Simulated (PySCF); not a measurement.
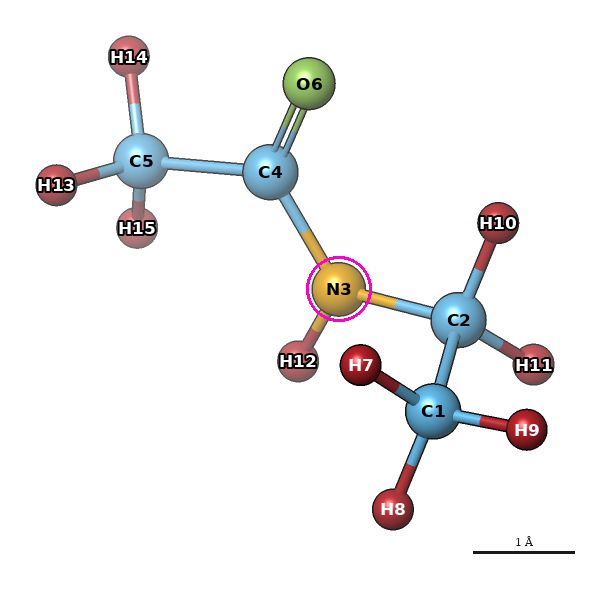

Orthographic view. Distant atoms are faded towards the background colour. The geometry was computed by an optimisation with PBE0-D3(BJ)/def2-SVP. No frequency run is at hand to confirm it as a minimum.

> Which atoms are bonded to the circled atom?

The circled atom is N3; it is bonded to C2, C4, H12.

> What is the shortest path along bonds from the circled atom to H13?

N3–C4–C5–H13, 3 bonds; through space the two are 3.00 Å apart.

> Of C1 and C2, which is nearer the viewer?

C1; the bond to C2 points away from the viewer, so it looks shorter than its 1.52 Å.

> Which atom is farthest from the viewer?

H15, 2.0 Å behind the mean position.

Run time: the PBE0-D3(BJ)/def2-SVP geometry optimisation behind this (15 atoms in its input) took 51 s on one thread (processor not recorded).
